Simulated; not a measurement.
Wannier-function calculation of NaF

The run: Wannier-function calculation of NaF (2 atoms in the cell). Method and program: maximally localised Wannier functions of PBE bands, plane waves, PAW, no spin polarisation.

The structure was built on a prototype by a generator. The geometry comes from this level: r2SCAN. It belongs to a series of runs on one base structure; here: anion p. Figures and captions count atoms from 1; the log counts them from 0 in places.

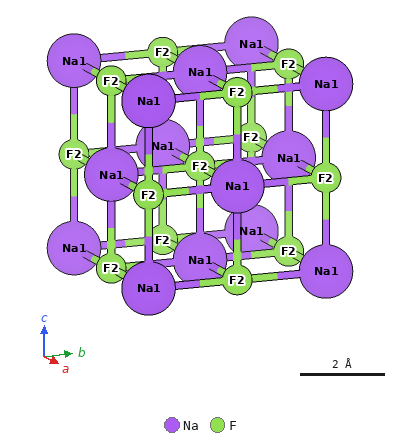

The structure as given in the input (ball-and-stick view of the cell 4 times as large as that of the calculation, set on its symmetry axes, seen slightly off an axis; atoms are numbered from 1 in the order of the input).

Input file
```yaml
crystal:
  lattice:
    - [0.0, 2.2971680881, 2.2971680881]
    - [2.2971680881, 0.0, 2.2971680881]
    - [2.2971680881, 2.2971680881, 0.0]
  atoms:
    - { symbol: Na, position: [0.0, 0.0, 0.0] }
    - { symbol: F, position: [0.5, 0.5, 0.5] }
kpoints:
  mp_grid: { grid: [8, 8, 8] }
  band_path:
    path:
      - [[0.0, 0.0, 0.0], [0.5, 1.940846449984e-35, 0.5], [0.625, 0.25, 0.625]]
      - [[0.375, 0.375, 0.75], [0.0, 0.0, 0.0], [0.5, 0.5, 0.5], [0.5, 0.25, 0.75], [0.5, 1.940846449984e-35, 0.5]]
    npoints: 10
hamiltonian:
  xc: pbe
scf:
  occupations: { method: fixed }
  n_extra_bands: 6
output:
  forces: false
  stress: false
  eigenvalues: true
  wannier:
    kmesh: [6, 6, 6]
    projections: [{ species: F, l: p, shell: 2 }]
    minimise: true
    write_hr: true
    conv_tol: 1.0e-08
    max_iter: 3000
  write_density: true
  write_potential: true
  elf: true
  volumetric_format: npy
```

File wannier.win
```
! dft wannier90 interface
! projections by site (counted from 0) and shell: 1 2P
! states of the run's bands (counted from 1): 6-8
! their least projectability: 0.9760
num_bands = 3
num_wann  = 3
num_iter  = 2000
conv_tol = 1e-8
conv_window = 5
guiding_centres = true
write_hr = true

begin unit_cell_cart
Ang
                      0.0             2.2971680881             2.2971680881
             2.2971680881                      0.0             2.2971680881
             2.2971680881             2.2971680881                      0.0
end unit_cell_cart

begin atoms_frac
Na                       0.0                      0.0                      0.0
F                        0.5                      0.5                      0.5
end atoms_frac

mp_grid = 6 6 6
```

Run on 4 threads of Arm Neoverse V1, 24 GiB of memory available, shared host.

Launch command:
```bash
dft run input.yaml --threads 4 --pin off --max-ram 3686MiB --backend cpu --events-out ev --progress --plain --runs-dir out
```

Log
```
scf.n_extra_bands = 6 over 8 filled bands (N_el = 16.0): the run solves 14 bands
Engine: dft, aarch64-unknown-linux-gnu
Pseudopotentials: kind: paw
Pseudopotential: Na, paw, valence charge 9, recommended cutoff 420 eV (normal), Na.paw
Pseudopotential: F, paw, valence charge 7, recommended cutoff 420 eV (normal), F.paw
Functional definition: PBE
  parameter kappa = 0.804
  parameter beta = 0.06672455060314922
  exchange = pbe_x(kappa = kappa, mu = beta*pi^2/3)
  correlation = pbe_c(beta = beta)
Crystal: 2 atoms, lattice volume = 24.244 Å³
Basis set: ecut = 420 eV, 459 PW (Γ)
Bands: 14, of which v1, the nominal top of the filled ones, is band 8 counted from 1 (7 counted from 0)
Symmetry: 48 space group operations
Space group: Fm-3m (ITA 225), of the structure as read, at distance tolerance 2.9e-5 Å
k-points: 29 of 512
Non-local potential: Na, projectors of the file, l = 0: 3, l = 1: 2, l = 2: 1
Non-local potential: F, projectors of the file, l = 0: 2, l = 1: 2, l = 2: 1
PAW form: soft (Blöchl's): semilocal exchange-correlation on the pseudo side does not see the compensation charge
PAW one-centre angular grid: Na, 110 points (default); XC on 64 Gauss nodes
PAW one-centre angular grid: F, 110 points (default); XC on 64 Gauss nodes
Initial density: superposition of atomic densities (neutral atoms: chi_scale 0, normalization atom), corrected by the library's trained network
Initial wavefunctions: pseudopotential atomic-orbital guess
Functional: x = pbe(κ = 0.804, μ = 0.2195149727645171), c = pbe(β = 0.06672455060314922)
SCF iter   1: F=—  HF=-2297.413269 eV  |F-HF|=—  |Δ(HF+E_count)|=         —  Δρ=8.26e-4  dr2=1.11e-4  ethr=1.77e-3  ⟨swp⟩=4.7  Hψ=1876  notcnv=0  defer=111
preconditioner: auto → none  [insulator: Δε(μ)=6.451 eV  Ē_g=29.126 eV  n_scr=8 (ndim 8)  ℏωp=28.2 eV  f_vac=0.108  ε∞_Penn≈1.9]
SCF iter   2: F=—  HF=-2297.413066 eV  |F-HF|=—  |Δ(HF+E_count)|=   2.02e-4  Δρ=1.19e-3  dr2=1.96e-4  ethr=6.91e-7  ⟨swp⟩=2.2  Hψ=944  notcnv=0  defer=114
SCF iter   3: F=—  HF=-2297.413027 eV  |F-HF|=—  |Δ(HF+E_count)|=   3.94e-5  Δρ=4.17e-4  dr2=2.15e-5  ethr=6.91e-7  ⟨swp⟩=2.1  Hψ=470  notcnv=0  defer=104
SCF iter   4: F=—  HF=-2297.413032 eV  |F-HF|=—  |Δ(HF+E_count)|=   5.03e-6  Δρ=5.16e-5  dr2=2.60e-7  ethr=1.35e-7  ⟨swp⟩=2.2  Hψ=478  notcnv=0  defer=75
SCF iter   5: F=—  HF=-2297.413033 eV  |F-HF|=—  |Δ(HF+E_count)|=   1.24e-6  Δρ=4.11e-5  dr2=2.78e-7  ethr=1.62e-9  ⟨swp⟩=2.0  Hψ=565  notcnv=0  defer=81
SCF iter   6: F=-2297.413033 eV  HF=-2297.413033 eV  |F-HF|=2.88e-8  |Δ(HF+E_count)|=   7.19e-8  Δρ=1.39e-5  dr2=3.23e-8  ethr=6.25e-10  ⟨swp⟩=5.3  Hψ=1635  notcnv=0
SCF 1 converged in 6 iterations: F = -2297.413033 eV  dr2 = 3.23e-8
  greatest PAW one-centre occupation: 0.999 electrons in one spin orbital (limit 2), on the Na atom at site 0 (counted from 0), in its partial waves of l = 0
NSCF: frozen V_eff on 62 k-points
NSCF: frozen V_eff on 19 k-points
the Wannier pass solved 19 of the 216 points of its mesh, and has the states at the others by symmetry: states obtained by the crystal's operations at points that were solved too leave a residual of 4.39e-13 eV (read by the count's bands and the next), within 4.17e-6 eV
SCF converged after 6 iterations
Free energy (F): -2297.413033 eV
Harris-Foulkes:  -2297.413033 eV  (|F-HF|=2.88e-8)
Internal energy: -2297.413033 eV  (E = F + TS)
E sigma→0 (E₀):  -2297.413033 eV
Fermi energy:    1.217381 eV
--- Per-component energies (eV) ---
  E_band       = -229.962911
  E_kinetic    = 329.567594
  E_local      = -1676.859656  (includes V_loc(G=0)·N_el)
  E_nonlocal   = 188.789464
  E_hartree    = 594.282144
  E_xc         = -120.293755
  E_vxc        = -154.315492  (∫ρ·V_xc dr)
  E_paw        = -463.680177  (= ΣΔE_a)
  E_vpaw       = -105.705562  (= ΣTr[D̂ρ^β])
  E_aug_tail   = 0.002128  (compensation charges beyond the density's cutoff)
  E_ewald      = -1149.220775
  E_smearing   = -0.000000  (= −TS)
  E_closure    = 0.000000  (closes the sum)
  Σ components = -2297.413033   (vs F -2297.413033, Δ=0.00e0)
--- Band table (eV; the first three rows and the last of 29) ---
  k-point 0: bands = ["-45.7942", "-17.9877", "-17.6542", "-17.6542", "-17.6542", "1.2174", "1.2174", "1.2174", "7.6738", "20.3900", "20.3900", "20.3900", "23.2973", "25.4933"]
  k-point 1: bands = ["-45.7921", "-18.1721", "-17.6561", "-17.6561", "-17.4500", "0.9127", "1.1762", "1.1762", "8.2283", "18.6441", "20.6381", "20.6381", "24.9395", "24.9395"]
  k-point 2: bands = ["-45.7868", "-18.4033", "-17.6607", "-17.6607", "-17.1700", "0.2936", "1.0813", "1.0813", "9.5638", "16.5505", "21.1929", "21.1929", "24.2855", "24.2855"]
  k-point 28: bands = ["-45.7748", "-18.1916", "-17.7592", "-17.7592", "-17.2117", "0.3174", "0.3174", "0.6250", "14.6162", "14.6162", "16.7314", "18.3962", "25.0096", "25.0096"]
Wannier search: line search 1 of at most 3000: gauge-dependent spread (as the search counts it) 0.0079320 Å², largest recent change 3.2e-7 Å² and fall left 1.0e-12 Å² against conv_tol 1.0e-8 Å², 0 stops escaped
```

File rho_z.tsv
```
# z_ang	rho[e/angstrom^3]
# format = dft-planar-average/11
# lattice	0.000000000	2.297168088	2.297168088
# lattice	2.297168088	0.000000000	2.297168088
# lattice	2.297168088	2.297168088	0.000000000
# sites	2
# site	11	0.000000000	0.000000000	0.000000000
# site	9	2.297168088	2.297168088	2.297168088
0.000000	1.260643e0
0.135362	1.178097e0
0.270724	9.587138e-1
0.406086	6.771871e-1
0.541448	4.271775e-1
0.676810	2.782852e-1
0.812172	2.430751e-1
0.947533	2.963093e-1
1.082895	4.181343e-1
1.218257	5.939178e-1
1.353619	7.861225e-1
1.488981	9.359096e-1
1.624343	9.923225e-1
1.759705	9.359096e-1
1.895067	7.861225e-1
2.030429	5.939178e-1
2.165791	4.181343e-1
2.301153	2.963093e-1
2.436515	2.430751e-1
2.571877	2.782852e-1
2.707239	4.271775e-1
2.842600	6.771871e-1
2.977962	9.587138e-1
3.113324	1.178097e0
```

File v_z.tsv
```
# z_ang	v_es[eV]	v_tot[eV]
# format = dft-planar-average/11
# xc	pbe
# density_cutoff_ev	1680
# datasets	Na=:simpson_from_first_knot:soft	F=:simpson_from_first_knot:soft
# lattice	0.000000000	2.297168088	2.297168088
# lattice	2.297168088	0.000000000	2.297168088
# lattice	2.297168088	2.297168088	0.000000000
# sites	2
# site	11	0.000000000	0.000000000	0.000000000
# site	9	2.297168088	2.297168088	2.297168088
0.000000	-2.208419e0	-1.055256e1
0.135362	-1.796504e0	-1.013178e1
0.270724	-6.586180e-1	-8.968675e0
0.406086	9.746771e-1	-7.300339e0
0.541448	2.732655e0	-5.505723e0
0.676810	4.301690e0	-3.924478e0
0.812172	5.042904e0	-3.272887e0
0.947533	4.708468e0	-3.871306e0
1.082895	3.900035e0	-5.074711e0
1.218257	3.033498e0	-6.340968e0
1.353619	2.294969e0	-7.407511e0
1.488981	1.834513e0	-8.100382e0
1.624343	1.693263e0	-8.330885e0
1.759705	1.834513e0	-8.100382e0
1.895067	2.294969e0	-7.407511e0
2.030429	3.033498e0	-6.340968e0
2.165791	3.900035e0	-5.074711e0
2.301153	4.708468e0	-3.871306e0
2.436515	5.042904e0	-3.272887e0
2.571877	4.301690e0	-3.924478e0
2.707239	2.732655e0	-5.505723e0
2.842600	9.746771e-1	-7.300339e0
2.977962	-6.586180e-1	-8.968675e0
3.113324	-1.796504e0	-1.013178e1
```

File wannier.spreads.toml
```
omega_i_ang2 = 1.7973727139916669
omega_d_ang2 = 0.0000000000000000000000017337029869124444
omega_od_ang2 = 0.005160210474026662
omega_total_ang2 = 1.8025329244656936
least_projectability = 0.9760377901154244
b_vectors_match_mmn = true
n_iter = 21
converged = true
rejected_fitted_steps = 1

[[wannier]]
r = [2.297168088100111, 2.2971680881000442, 2.297168088100065]
spread = 0.6008443033574746

[[wannier]]
r = [2.297168088100047, 2.2971680881000194, 2.297168088100037]
spread = 0.6008443035071416

[[wannier]]
r = [2.2971680880999914, 2.2971680880999386, 2.297168088099939]
spread = 0.600844317600874

[[curvature_check]]
after_line_search = 6
omega_tilde_before_ang2 = 0.007932013256173081
krylov_steps = 22
lowest_ritz_value_ang2 = -0.006237777309382922
residual_ang2 = 8.804550957882166e-17
settled = true
first_negative_step = 2
curvature_along_ang2 = -0.006237777307879601
angle_rad = 0.8045283514178365
omega_tilde_after_ang2 = 0.0063468406221723625
outcome = "escaped"

[[curvature_check]]
after_line_search = 21
omega_tilde_before_ang2 = 0.005160210474026662
krylov_steps = 14
lowest_ritz_value_ang2 = 0.0013856675231554616
residual_ang2 = 1.76672377063283e-12
settled = true
outcome = "no-negative-curvature"
```

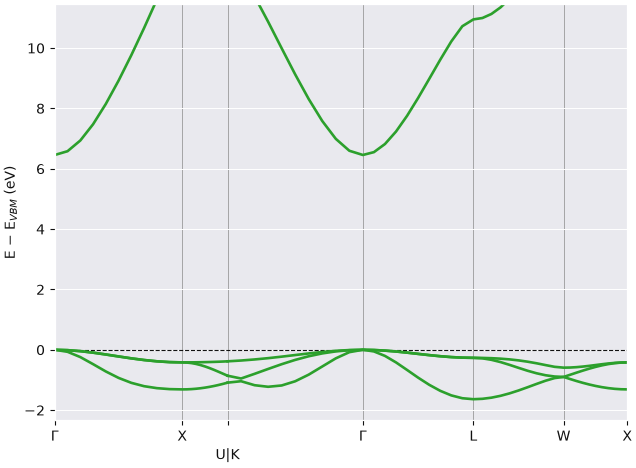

Band structure along Γ–X–U|K–Γ–L–W–X, with energies from the valence-band top. There is a gap of 6.46 eV on this path, direct, at Γ.

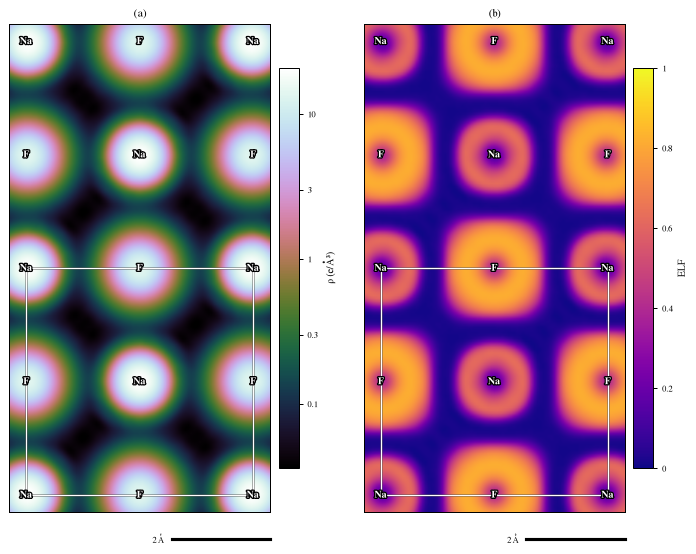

(a) valence charge density (pseudo); (b) electron localisation function on the (100) plane of the conventional cell. Atoms in the plane: Na and F. Na–F (2.30 Å): the density is about 0.16 e/Å³ at the midpoint; the ELF is about 0.05 at the midpoint, which marks a largely ionic contact. Away from the nuclei the density in this plane falls to 0.04 e/Å³ at its lowest. The strong features right at Na lie inside the PAW spheres (semicore, d or f shells) and say nothing about bonding. Core electrons are frozen (PAW), so the fields are smoothed inside the atomic spheres.

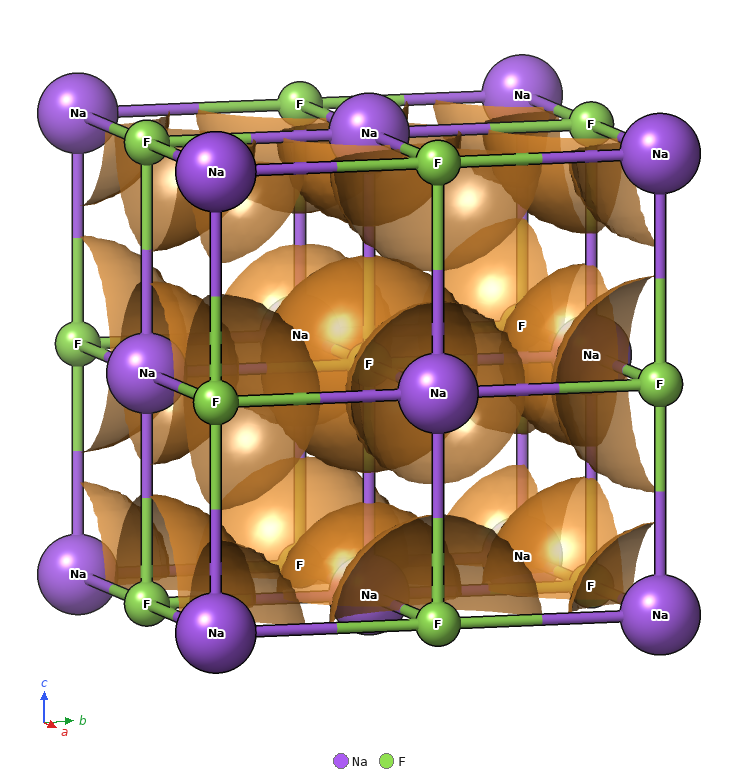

Isosurface of the valence pseudo-density at 0.2 e/Å³ (orange), seen slightly off an axis. Sticks mark near contacts. The outline is the cell set on symmetry axes. At this value the density breaks into separate islands; it holds about 90 % of the electrons treated as valence (semicore included). It is pinched off along the Na–F (2.30 Å) contacts. On the grid the lowest density along these lines, outside the cores, is 0.14 e/Å³ (Na–F, 2.30 Å).

Key numbers

```csv
quantity,value
outcome,converged
space group (tolerance 0.01 Å),Fm-3m (225)
electrons treated,16
free energy,−2297.4130 eV
total spread of the Wannier functions,1.803 Å²
Fermi energy,1.217 eV
gap on the k-point mesh,6.46 eV
wall time,0.67 s (CPU time 2 s)
peak memory,0.26 GiB
```
